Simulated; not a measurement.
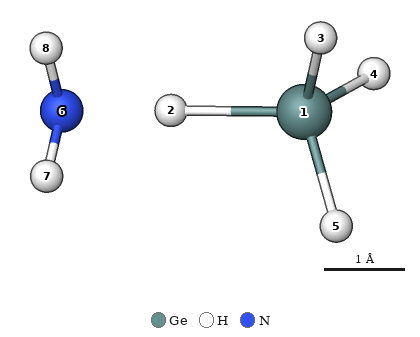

Fig. 1: The structure (ball-and-stick view, seen on its broad side; atoms are numbered from 1 in the order of the input). Sticks mark near contacts.

Phonon calculation, with input and output: GeNH6

GeNH6, multiplicity 2, computed with UHF/def2-SVP.

It belongs to a series of runs on one base structure; here: vibrations at the highest image of the band. Figures and captions count atoms from 1; the log counts them from 0 in places.

**Input file**
```yaml
crystal:
  periodic: [false, false, false]
  atoms:
    - { symbol: Ge, position_ang: [-0.03751, 0.042058, 0.138541] }
    - { symbol: H, position_ang: [-0.266685, 0.228651, 1.844057] }
    - { symbol: H, position_ang: [1.46664, 0.036435, -0.178256] }
    - { symbol: H, position_ang: [-0.715102, 1.197081, -0.610758] }
    - { symbol: H, position_ang: [-0.646753, -1.295011, -0.311133] }
    - { symbol: "N", position_ang: [-0.242105, 0.190279, 3.214595] }
    - { symbol: H, position_ang: [-0.293396, -0.814527, 3.339677] }
    - { symbol: H, position_ang: [0.736511, 0.415035, 3.354677] }
magnetization:
  spin_polarized: true
  initial_magnetization: 1
basis:
  gaussian: { orbitals: def2-SVP }
hamiltonian:
  xc: hf
phonons: {}
```

Run on 2 threads of Intel Xeon (Sapphire Rapids), 32 GiB of memory available, shared host.

Run as:
```bash
dft run input.yaml --threads 2 --pin off --max-ram 3072MiB --backend cpu --events-out ev --progress --plain --runs-dir out
```

**What the program printed**
```
Engine: dft, x86_64-unknown-linux-gnu
Functional definition: HF
  exchange = exact_x
  correlation = 0
837 factors; integrals over basis functions are off by at most 3.6e-4 eV
mean field evaluation 1: about -58036.5539 eV, gradient 2.0e1 eV
mean field evaluation 2: about -58036.5547 eV, gradient 2.0e1 eV
mean field evaluation 4: about -58038.9750 eV, gradient 2.7e0 eV
mean field evaluation 8: about -58039.1460 eV, gradient 1.7e-1 eV
mean field evaluation 16: about -58029.4078 eV, gradient 2.0e1 eV
mean field evaluation 32: about -58039.1458 eV, gradient 9.3e-2 eV
mean field -58039.14752142 eV, -2132.8993310651 hartree, gradient 1.5e-5 eV, S^2 0.794639; 0 other end points of the search recorded, 0 dependent functions left out
the calculation of the forces begins
reference -58039.14752142 eV, -2132.8993310651 hartree; 23, 22 occupied and 53, 54 virtual orbitals, 837 factors
these checks for a lower state are left out or cut short: stability, starts, cluster_reference, orbital_swaps, neighbouring_geometries, increment
837 factors; integrals over basis functions are off by at most 3.6e-4 eV
mean field -58039.14743084 eV, -2132.8993277362 hartree, gradient 5.7e-6 eV, S^2 0.794660; 0 other end points of the search recorded, 0 dependent functions left out
[... from here on the field's lines of each further geometry are left out, up to the last ...]
the calculation of the forces begins
reference -58039.14750892 eV, -2132.8993306057 hartree; 23, 22 occupied and 53, 54 virtual orbitals, 837 factors
these checks for a lower state are left out or cut short: stability, starts, cluster_reference, orbital_swaps, neighbouring_geometries, increment
837 factors; integrals over basis functions are off by at most 3.6e-4 eV
mean field -58039.14751096 eV, -2132.8993306807 hartree, gradient 5.6e-6 eV, S^2 0.794650; 0 other end points of the search recorded, 0 dependent functions left out
the calculation of the forces begins
reference -58039.14751096 eV, -2132.8993306807 hartree; 23, 22 occupied and 53, 54 virtual orbitals, 837 factors
WARN: phonons: modes at or below zero, which the zero-point energy, F, S and C_V leave out: 1, the lowest at -2248.44 cm⁻¹. A minimum has none, and a first-order saddle one
Total energy: -58039.14752142 eV, -2132.8993310651 hartree
Atom 0 at    -0.037510     0.042058     0.138541 Å, force    -0.001600     0.002689     0.001218 eV/Å
Atom 1 at    -0.266685     0.228651     1.844057 Å, force    -0.000152    -0.000449    -0.001040 eV/Å
Atom 2 at     1.466640     0.036435    -0.178256 Å, force     0.001492     0.000302    -0.001201 eV/Å
Atom 3 at    -0.715102     1.197081    -0.610758 Å, force     0.000040    -0.002010     0.000313 eV/Å
Atom 4 at    -0.646753    -1.295011    -0.311133 Å, force     0.000538    -0.000234     0.000406 eV/Å
Atom 5 at    -0.242105     0.190279     3.214595 Å, force     0.003271    -0.001481     0.001071 eV/Å
Atom 6 at    -0.293396    -0.814527     3.339677 Å, force    -0.001936     0.002393    -0.000372 eV/Å
Atom 7 at     0.736511     0.415035     3.354677 Å, force    -0.001654    -0.001210    -0.000395 eV/Å
Dipole moment:     0.259903    -0.216178     0.065249 e Å
Vibrations: -2248.44 39.95 205.33 250.41 376.47 673.54 763.00 869.50 949.58 951.72 1147.42 1265.13 1644.23 2220.99 2227.31 2238.60 3639.22 3735.24 cm⁻¹, zero-point energy 1.438071 eV
```

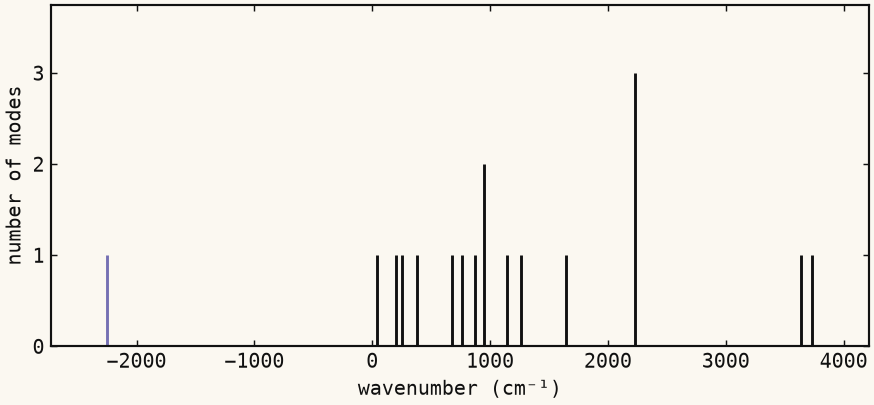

Fig. 2: Harmonic vibrational wavenumbers from the force constants; neighbouring modes closer than 27 cm⁻¹ are counted in one stick, and imaginary ones are drawn at negative wavenumbers. 18 modes from 2248i to 3735 cm⁻¹, 1 imaginary beyond 8i (2248i cm⁻¹): a first-order saddle point, if the geometry is stationary.

**Results in brief**

```csv
quantity,value
outcome,converged
total energy,−58039.1475 eV
mean-field energy,−58039.1475 eV
⟨S²⟩,0.795
largest force (length of the vector),0.004 eV/Å
wall time,35 s (CPU time 64 s)
peak memory,0.19 GiB
```
